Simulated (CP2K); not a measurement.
# Cyclobutanone: bond lengths and angles

Cyclobutanone (C₄H₆O), its geometry optimised with PBE in CP2K. Hydrogen atoms carry no label.

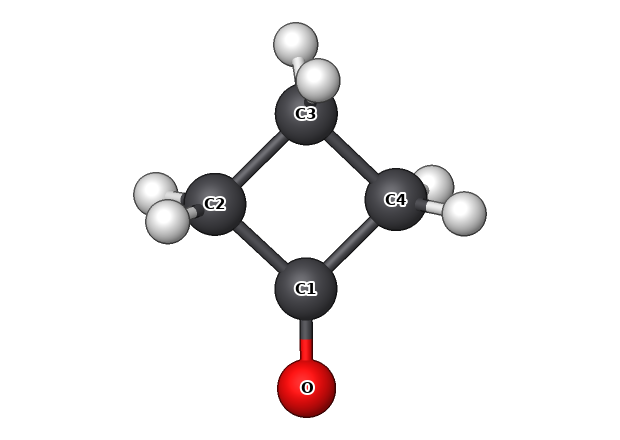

The atoms other than hydrogen don't lie in one plane. Among the bonds without hydrogen the shortest is an O–C bond with 1.213 Å, the longest a C–C bond with 1.561 Å.

| bond | length (Å) |
| --- | --- |
| O–C1 | 1.213 |
| C1–C2 | 1.538 |
| C1–C4 | 1.538 |
| C2–C3 | 1.561 |
| C3–C4 | 1.561 |

| angle | degrees |
| --- | --- |
| O–C1–C2 | 133.7 |
| O–C1–C4 | 133.8 |
| C2–C1–C4 | 92.5 |
| C1–C2–C3 | 88.3 |
| C2–C3–C4 | 90.7 |
| C1–C4–C3 | 88.3 |

Measured cost: 2.4 min on 4 threads of Arm Neoverse V2, shared host (CP2K, relaxation, PBE, C4H6O, 11 atoms, basis TZV2P-MOLOPT).
